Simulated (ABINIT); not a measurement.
Run report: NaVMo, hubbard response calculation (part 1 of 3)

NaVMo (C2, 3 atoms in the cell), computed with Kohn-Sham DFT of a periodic cell, LDA, DFT+U, JTH PAW LDA v2.0, spin-polarised (ABINIT 10.8.3).

The structure was built on a prototype by a generator; it need not be a known phase.

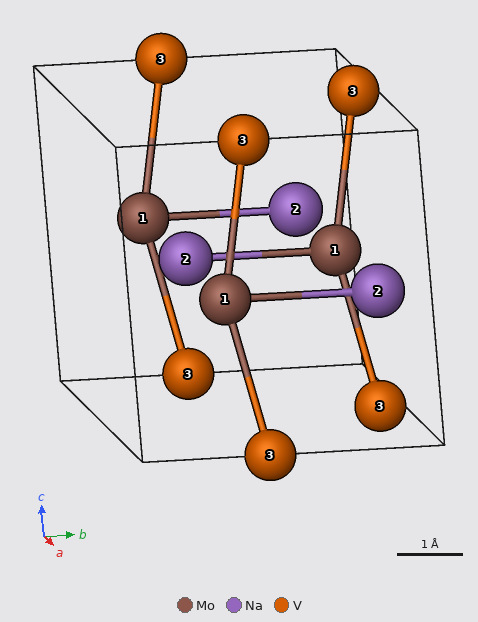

The structure as given in the input (ball-and-stick view of the cell 2 times as large as that of the calculation, set on its symmetry axes, seen slightly off an axis; atoms are numbered from 1 in the order of the input). An atom can appear more than once, as a periodic image.

Input file
```
ndtset 2

pp_dirpath "./"
pseudos "Mo.LDA_PW-JTH.xml, Na.LDA_PW-JTH.xml, V.LDA_PW-JTH.xml"

acell 6.8759327992 6.8759327992 9.3337572609
rprim
     0.7497533697    -0.6617173752     0.0000000000
     0.7497533697     0.6617173752     0.0000000000
    -0.3631561457     0.0000000000     0.9317282940
ntypat 3
znucl 42 11 23
natom 3
typat 1 2 3
chkprim 0
chksymtnons 0
tolsym 1.0e-6
xred
   0.6812549500   0.3187450500            1/2
   0.1765059300   0.8234940700            1/2
   0.5765477200   0.4234522800            0.0

ecut 30.0
pawecutdg 52.0

kptopt 2
ngkpt 4 4 3
nshiftk 1
shiftk 0.0 0.0 0.0

ixc 7

nband 23
occopt 7
tsmear 0.00734986

nsppol 2
spinat
     0.0000000000     0.0000000000     1.0000000000
     0.0000000000     0.0000000000     0.0000000000
     0.0000000000     0.0000000000     2.0000000000
nsym 1

usepawu 1
lpawu 2 -1 -1
upawu 0.0 0.0 0.0 eV
jpawu 0.0 0.0 0.0 eV
dmatpuopt 2

nstep 120
tolvrs 1.0e-9

prteig 0
prtebands 0
prtden 0
prtwf 0

irdwfk 1
macro_uj 1
pawujat 1
pawujv1 -0.1 eV
pawujv2 0.1 eV
```

File gs.abi
```
pp_dirpath "./"
pseudos "Mo.LDA_PW-JTH.xml, Na.LDA_PW-JTH.xml, V.LDA_PW-JTH.xml"

acell 6.8759327992 6.8759327992 9.3337572609
rprim
     0.7497533697    -0.6617173752     0.0000000000
     0.7497533697     0.6617173752     0.0000000000
    -0.3631561457     0.0000000000     0.9317282940
ntypat 3
znucl 42 11 23
natom 3
typat 1 2 3
chkprim 0
chksymtnons 0
tolsym 1.0e-6
xred
   0.6812549500   0.3187450500            1/2
   0.1765059300   0.8234940700            1/2
   0.5765477200   0.4234522800            0.0

ecut 30.0
pawecutdg 52.0

kptopt 2
ngkpt 4 4 3
nshiftk 1
shiftk 0.0 0.0 0.0

ixc 7

nband 23
occopt 7
tsmear 0.00734986

nsppol 2
spinat
     0.0000000000     0.0000000000     1.0000000000
     0.0000000000     0.0000000000     0.0000000000
     0.0000000000     0.0000000000     2.0000000000
nsym 1

usepawu 1
lpawu 2 -1 -1
upawu 0.0 0.0 0.0 eV
jpawu 0.0 0.0 0.0 eV
dmatpuopt 2

nstep 120
tolvrs 1.0e-9

prteig 0
prtebands 0
prtden 0
```

Launch command:
```bash
abinit gs.abi > log 2>&1
ln -s gso_WFK runi_DS1_WFK
ln -s gso_WFK runi_DS2_WFK
abinit run.abi > log 2>&1
lruj runo_DS1_LRUJ.nc runo_DS2_LRUJ.nc > lruj.log 2>&1
```

What the program printed
```
.Version 10.8.3 of ABINIT
 DATASET    1 : space group P1 (#  1); Bravais aP (primitive triclinic)
================================================================================
 Values of the parameters that define the memory need for DATASET  1.
     intxc =       0    ionmov =       0      iscf =      17    lmnmax =      18
     lnmax =       6     mgfft =      48  mpssoang =       3    mqgrid =    3001
     natom =       3  nloc_mem =       2    nspden =       2   nspinor =       1
    nsppol =       2      nsym =       1    n1xccc =       1    ntypat =       3
    occopt =       7   xclevel =       1
       mpw =        3216          nfft =       62208          nkpt =          26
 PAW method is used; the additional fine FFT grid is defined by:
   mgfftf=        64    nfftf =    147456
================================================================================
================================================================================

 DATASET    2 : space group P1 (#  1); Bravais aP (primitive triclinic)
================================================================================
 Values of the parameters that define the memory need for DATASET  2.
     intxc =       0    ionmov =       0      iscf =      17    lmnmax =      18
     lnmax =       6     mgfft =      48  mpssoang =       3    mqgrid =    3001
     natom =       3  nloc_mem =       2    nspden =       2   nspinor =       1
    nsppol =       2      nsym =       1    n1xccc =       1    ntypat =       3
    occopt =       7   xclevel =       1
       mpw =        3216          nfft =       62208          nkpt =          26
 PAW method is used; the additional fine FFT grid is defined by:
   mgfftf=        64    nfftf =    147456
================================================================================
================================================================================

--------------------------------------------------------------------------------
------------- Echo of variables that govern the present computation ------------
--------------------------------------------------------------------------------
 -outvars: echo values of preprocessed input variables --------
            acell      6.8759327992E+00  6.8759327992E+00  9.3337572609E+00 Bohr
              amu      9.59400000E+01  2.29897680E+01  5.09415000E+01
         atvshift1      -0.00367   -0.00367   -0.00367   -0.00367   -0.00367
                        -0.00367   -0.00367   -0.00367   -0.00367   -0.00367
                         0.00000    0.00000    0.00000    0.00000    0.00000
                         0.00000    0.00000    0.00000    0.00000    0.00000
                         0.00000    0.00000    0.00000    0.00000    0.00000
                         0.00000    0.00000    0.00000    0.00000    0.00000
         atvshift2       0.00367    0.00367    0.00367    0.00367    0.00367
                         0.00367    0.00367    0.00367    0.00367    0.00367
                         0.00000    0.00000    0.00000    0.00000    0.00000
                         0.00000    0.00000    0.00000    0.00000    0.00000
                         0.00000    0.00000    0.00000    0.00000    0.00000
                         0.00000    0.00000    0.00000    0.00000    0.00000
          chkprim           0
      chksymtnons           0
           diemix      4.50000000E-01
             ecut      3.00000000E+01 Hartree
           irdwfk           1
              ixc           7
           jdtset        1    2
           kptopt           2
         kptrlatt        4    0    0      0    4    0      0    0    3
          kptrlen      2.75037312E+01
            lpawu           2      -1      -1
         macro_uj        1
            natom           3
            nband          23
        natvshift        5
           ndtset           2
            ngfft          36      36      48
          ngfftdg          48      48      64
             nkpt          26
           nspden           2
           nsppol           2
            nstep         120
             nsym           1
           ntypat           3
           occopt           7
        pawecutdg      5.20000000E+01 Hartree
           pawujv1    -3.6749322176E-03 Hartree
           pawujv2     3.6749322176E-03 Hartree
           prtden           0
        prtebands           0
           prteig           0
            prtwf           0
            rprim      7.4975336970E-01 -6.6171737520E-01  0.0000000000E+00
                       7.4975336970E-01  6.6171737520E-01  0.0000000000E+00
                      -3.6315614570E-01  0.0000000000E+00  9.3172829400E-01
          spgroup           1
           spinat      0.0000000000E+00  0.0000000000E+00  1.0000000000E+00
                       0.0000000000E+00  0.0000000000E+00  0.0000000000E+00
                       0.0000000000E+00  0.0000000000E+00  2.0000000000E+00
           tolsym      1.00000000E-06
           tolvrs      1.00000000E-09
           tsmear      7.34986000E-03 Hartree
            typat      1  2  3
          usepawu           1
           useylm           1
           xangst      1.8311902887E+00 -8.7282095832E-01  2.3010016134E+00
                       1.8311902887E+00  1.5577638249E+00  2.3010016134E+00
                       2.7280428181E+00 -3.6861037079E-01  0.0000000000E+00
            xcart      3.4604481301E+00 -1.6493925682E+00  4.3482628647E+00
                       3.4604481301E+00  2.9437469978E+00  4.3482628647E+00
                       5.1552537860E+00 -6.9657264797E-01  0.0000000000E+00
             xred      6.8125495000E-01  3.1874505000E-01  5.0000000000E-01
                       1.7650593000E-01  8.2349407000E-01  5.0000000000E-01
                       5.7654772000E-01  4.2345228000E-01  0.0000000000E+00
            znucl       42.00000   11.00000   23.00000

================================================================================

 chkinp: Checking input parameters for consistency, jdtset=   1.

 chkinp: Checking input parameters for consistency, jdtset=   2.

================================================================================
== DATASET  1 ==================================================================

--- !DatasetInfo
iteration_state: {dtset: 1, }
dimensions: {natom: 3, nkpt: 26, mband: 23, nsppol: 2, nspinor: 1, nspden: 2, mpw: 3216, }
cutoff_energies: {ecut:  30.0, pawecutdg:  52.0, }
electrons: {nelect:   3.60000000E+01, charge:   0.00000000E+00, occopt:   7.00000000E+00, tsmear:   7.34986000E-03, }
meta: {optdriver: 0, ionmov: 0, optcell: 0, iscf: 17, paral_kgb: 0, }
...

 Exchange-correlation functional for the present dataset will be:
  LDA: Perdew-Wang 92 LSD fit to Ceperley-Alder data - ixc=7
  J.P.Perdew and Y.Wang, PRB 45, 13244 (1992)

 Real(R)+Recip(G) space primitive vectors, cartesian coordinates (Bohr,Bohr^-1):
 R(1)=  5.1552538 -4.5499242  0.0000000  G(1)=  0.0969884 -0.1098919  0.0378028
 R(2)=  5.1552538  4.5499242  0.0000000  G(2)=  0.0969884  0.1098919  0.0378028
 R(3)= -3.3896113  0.0000000  8.6965257  G(3)=  0.0000000  0.0000000  0.1149884
 Unit cell volume ucvol=  4.0797166E+02 bohr^3
 Angles (23,13,12)=  1.05799839E+02  1.05799839E+02  8.28619629E+01 degrees

 Coarse grid specifications (used for wave-functions):

 getcut: wavevector=  0.0000  0.0000  0.0000  ngfft=  36  36  48
         ecut(hartree)=     30.000   => boxcut(ratio)=   2.08597

 Fine grid specifications (used for densities):

 getcut: wavevector=  0.0000  0.0000  0.0000  ngfft=  48  48  64
         ecut(hartree)=     52.000   => boxcut(ratio)=   2.11299

--- Pseudopotential description ------------------------------------------------
- pspini: atom type   1  psp file is ./Mo.LDA_PW-JTH.xml
 Pseudopotential format is: paw10
 basis_size (lnmax)=  6 (lmn_size= 18), orbitals=   0   0   1   1   2   2
 Spheres core radius: rc_sph= 2.20740211
 Shapefunction is SIN type: shapef(r)=[sin(pi*r/rshp)/(pi*r/rshp)]**2
 Radius for shape functions =  1.91008465
 Compensation charge density is not taken into account in XC energy/potential

- pspini: atom type   2  psp file is ./Na.LDA_PW-JTH.xml
 Pseudopotential format is: paw10
 basis_size (lnmax)=  4 (lmn_size=  8), orbitals=   0   0   1   1
 Spheres core radius: rc_sph= 1.60198715
 Shapefunction is SIN type: shapef(r)=[sin(pi*r/rshp)/(pi*r/rshp)]**2
 Radius for shape functions =  1.40530451
 Compensation charge density is not taken into account in XC energy/potential

- pspini: atom type   3  psp file is ./V.LDA_PW-JTH.xml
 Pseudopotential format is: paw10
 basis_size (lnmax)=  6 (lmn_size= 18), orbitals=   0   0   1   1   2   2
 Spheres core radius: rc_sph= 2.21062609
 Shapefunction is BESSEL type: shapef(r,l)=aa(1,l)*jl(q(1,l)*r)+aa(2,l)*jl(q(2,l)*r)
 Radius for shape functions =  2.01138968
 Compensation charge density is not taken into account in XC energy/potential

   2.38668410E+03                                ecore*ucvol(ha*bohr**3)
--------------------------------------------------------------------------------

-inwffil : will read wavefunctions from disk file runi_DS1_WFK

 ******************************************
 DFT+U Method used: FLL
 ******************************************

================================================================================

--- !BeginCycle
iteration_state: {dtset: 1, }
solver: {iscf: 17, nstep: 120, nline: 4, wfoptalg: 10, }
tolerances: {tolvrs: 1.00E-09, }
...

     iter   Etot(hartree)      deltaE(h)  residm     nres2   difmagsph maxmagsph
 ETOT  1  -189.03233909062    -1.890E+02 1.685E-06 2.460E-01 1.580E+00 1.580E+00
 ETOT  2  -189.03391699033    -1.578E-03 5.319E-04 4.705E+00 2.004E-01 1.780E+00
 ETOT  3  -189.03217264764     1.744E-03 1.943E-04 5.208E-02 1.458E-01 1.634E+00
 ETOT  4  -189.03220704663    -3.440E-05 3.334E-05 4.619E-03 1.278E-02 1.621E+00
 ETOT  5  -189.03220770281    -6.562E-07 2.160E-05 1.746E-03 2.013E-03 1.619E+00
 ETOT  6  -189.03220767820     2.461E-08 3.795E-06 1.660E-03 3.824E-04 1.620E+00
 ETOT  7  -189.03220724305     4.352E-07 9.418E-06 2.641E-05 2.610E-03 1.617E+00
 ETOT  8  -189.03220730357    -6.052E-08 2.853E-06 5.626E-06 3.781E-04 1.617E+00
 ETOT  9  -189.03220733391    -3.035E-08 8.608E-07 6.631E-06 3.277E-04 1.618E+00
 ETOT 10  -189.03220738248    -4.856E-08 2.381E-06 3.183E-06 9.487E-04 1.619E+00
 ETOT 11  -189.03220739447    -1.199E-08 7.090E-07 1.062E-06 5.124E-04 1.619E+00
 ETOT 12  -189.03220739602    -1.549E-09 5.262E-07 7.145E-08 1.796E-04 1.619E+00
 ETOT 13  -189.03220739645    -4.360E-10 6.844E-07 5.585E-08 1.051E-04 1.619E+00
 ETOT 14  -189.03220739652    -6.543E-11 3.365E-07 8.707E-09 1.081E-06 1.619E+00
 ETOT 15  -189.03220739654    -2.245E-11 6.607E-07 3.489E-09 9.568E-06 1.619E+00
 ETOT 16  -189.03220739656    -1.884E-11 5.270E-07 3.290E-09 1.974E-05 1.619E+00
 ETOT 17  -189.03220739656     7.105E-13 6.447E-07 2.682E-10 3.344E-06 1.619E+00

 At SCF step   17       nres2   =  2.68E-10 < tolvrs=  1.00E-09 =>converged.

 Cartesian components of stress tensor (hartree/bohr^3)
  sigma(1 1)=  1.52619037E-04  sigma(3 2)= -7.13369604E-12
  sigma(2 2)= -4.65887328E-04  sigma(3 1)= -1.17162269E-04
  sigma(3 3)=  7.43630801E-04  sigma(2 1)= -7.66591021E-12

--- !ResultsGS
iteration_state: {dtset: 1, }
comment   : Summary of ground state results
lattice_vectors:
- [  5.1552538,  -4.5499242,   0.0000000, ]
- [  5.1552538,   4.5499242,   0.0000000, ]
- [ -3.3896113,   0.0000000,   8.6965257, ]
lattice_lengths: [   6.87593,    6.87593,    9.33376, ]
lattice_angles: [105.800, 105.800,  82.862, ] # degrees, (23, 13, 12)
lattice_volume:   4.0797166E+02
convergence: {deltae:  7.105E-13, res2:  2.682E-10, residm:  6.447E-07, diffor: null, }
etotal    :  -1.89032207E+02
entropy   :   0.00000000E+00
fermie    :   1.90163329E-01
cartesian_stress_tensor: # hartree/bohr^3
- [  1.52619037E-04,  -7.66591021E-12,  -1.17162269E-04, ]
- [ -7.66591021E-12,  -4.65887328E-04,  -7.13369604E-12, ]
- [ -1.17162269E-04,  -7.13369604E-12,   7.43630801E-04, ]
pressure_GPa:  -4.2206E+00
xred      :
- [  6.8125E-01,   3.1875E-01,   5.0000E-01, Mo]
- [  1.7651E-01,   8.2349E-01,   5.0000E-01, Na]
- [  5.7655E-01,   4.2345E-01,   0.0000E+00,  V]
cartesian_forces: # hartree/bohr
- [  3.79543244E-10,   1.14318312E-03,   6.99044334E-09, ]
- [ -1.66824310E-09,  -1.99904910E-03,  -3.62156763E-09, ]
- [  1.28869986E-09,   8.55865975E-04,  -3.36887571E-09, ]
force_length_stats: {min:   8.55865975E-04, max:   1.99904910E-03, mean:   1.33269940E-03, }
...

 Integrated electronic and magnetization densities in atomic spheres:
 ------------------------------------------------------------------------------------------------------------
 Radius=ratsph(iatom), smearing ratsm=  0.0000. Diff(up-dn)=approximate z local magnetic moment.
    Atom    Radius    up_density   dn_density  Total(up+dn)  Diff(up-dn)
    1 Mo   2.20740     5.152565     6.224036     11.376601    -1.071471
    2 Na   1.60199     3.822452     3.837649      7.660100    -0.015197
    3  V   2.21063     6.339984     4.720842     11.060826     1.619142
 ------------------------------------------------------------------------------------------------------------
  Sum:                15.315001    14.782527     30.097528     0.532474
 Total magnetization (from the atomic spheres):                0.532474
 Total magnetization (exact up - dn):                          0.558330

 ---------- DFT+U DATA ---------------------------------------------------

 ====== For Atom     1, occupations for correlated orbitals. lpawu =   2

 Atom   1. Occ. for lpawu and for spin  1 =   1.13925
 Atom   1. Occ. for lpawu and for spin  2 =   2.21286
 => On atom   1,  local Mag. for lpawu is        1.073611

 == Occupation matrix for correlated orbitals:

 Occupation matrix for spin  1
     0.25061   -0.01806    0.00000   -0.00000    0.00000
    -0.01806    0.24365    0.00000   -0.00000    0.00000
     0.00000    0.00000    0.26155   -0.03242   -0.00471
    -0.00000   -0.00000   -0.03242    0.24432   -0.05642
     0.00000    0.00000   -0.00471   -0.05642    0.13911

 Occupation matrix for spin  2
     0.36257    0.00276    0.00000   -0.00000    0.00000
     0.00276    0.42490   -0.00000   -0.00000   -0.00000
     0.00000   -0.00000    0.43653   -0.02946    0.03171
    -0.00000   -0.00000   -0.02946    0.42517    0.02476
     0.00000   -0.00000    0.03171    0.02476    0.56368

 ---------- calculate U, (J) start ----------

 All pawujat  ok and equal to   1
 macro_uj=1 and nspden=2: standard determination of Hubbard U-parameter

*********************************************************************
************************  Linear Response U  ************************

 Info printed for perturbed atom:    1

  Perturbations           Occupations
 --------------- -----------------------------
    alpha [eV]     Unscreened      Screened
 --------------- -----------------------------
   0.0000000000   3.3382245192   3.3382245192
  -0.1000000000   3.3764749629   3.3521009201

                    Scalar response functions:
                    Chi0 [eV^-1]:     -0.85001
                    Chi [eV^-1]:      -0.13876

 The scalar U from the two-point regression scheme is   6.03002 eV.
*********************************************************************
*********************************************************************
Note: For more reliable linear regressions of the response
matrices, it is advised that you have more than two points.
See the LRUJ protocol for more information.
```

The ABINIT run behind this (3 atoms in its input) took 11 min of wall time on one thread of Arm Neoverse V2. The host was shared, so the time is rough.
